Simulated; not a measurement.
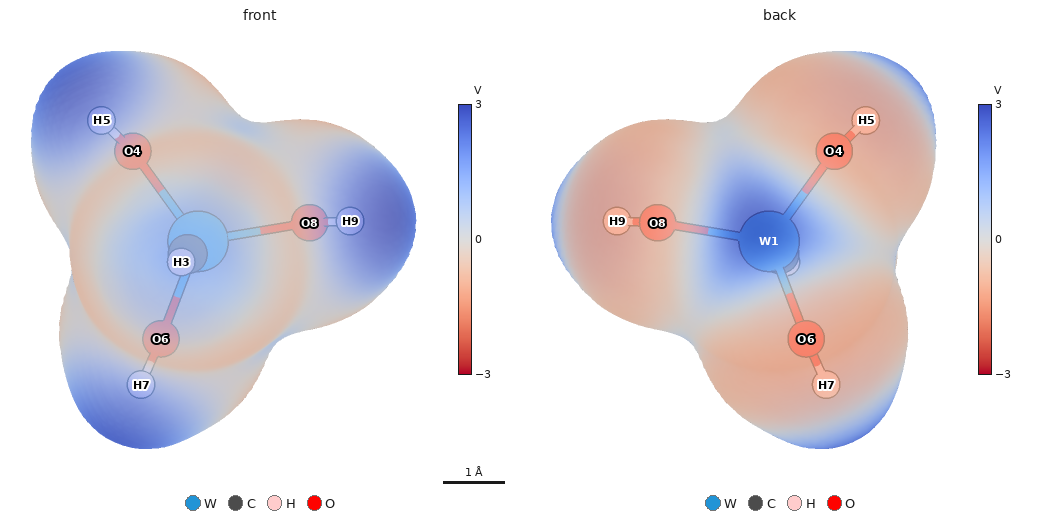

CH$_{4}$O$_{3}$W (W(CH)(OH)3). The electrostatic potential painted on the density surface at 0.002 e/bohr³, seen from the front and from behind; red is negative and blue positive.

Geometry: PBE0-D4/def2-SVP; core potentials replace the inner electrons of W; not at a stationary point (largest force 0.6 eV/Å).

Computed with an electronic-structure code, RKS PBE0-D4/def2-TZVP.

Input

```
crystal:
  periodic: [false, false, false]
  atoms:
    - {symbol: W, position_ang: [-0.005919, -0.001585, -0.370851]}
    - {symbol: C, position_ang: [0.021856, 0.005803, 1.374258]}
    - {symbol: H, position_ang: [0.039259, 0.010453, 2.466862]}
    - {symbol: O, position_ang: [1.756397, 0.431239, -0.913764]}
    - {symbol: H, position_ang: [2.487734, 0.611173, -0.315291]}
    - {symbol: O, position_ang: [-1.276045, 1.312379, -0.869052]}
    - {symbol: H, position_ang: [-1.780446, 1.851194, -0.252075]}
    - {symbol: O, position_ang: [-0.522589, -1.754665, -0.868407]}
    - {symbol: H, position_ang: [-0.720236, -2.465989, -0.251680]}
basis:
  gaussian: {orbitals: def2-TZVP, initial_orbitals: start.molden}
hamiltonian: {xc: pbe0, dispersion: d4}
scf: {omitted_lower_state_checks: [starts]}
output: {forces: true, orbitals: {seedname: orbitals}}
```

Run with:

```sh
dft run in.yaml --threads 4 --pin off --events-out ev --progress --plain --max-ram 3916MiB
```

Question: Which sites attract a positive test charge, and which a negative one?

Answer: A positive charge is drawn to the negative regions and a negative charge to the positive ones. The most negative region (about −1.2 V, or −28 kcal/mol for a unit charge) lies over O4, O6 and O8, the most positive (about +2.7 V, or +62 kcal/mol for a unit charge) over W1, H5, H7 and H9.

Time and hardware: the PBE0-D4/def2-TZVP single point behind this (9 atoms in its input) took 1.7 s (wall time) on 4 threads of Intel Xeon 6975P-C. The host was shared with other jobs. The program was a development build.
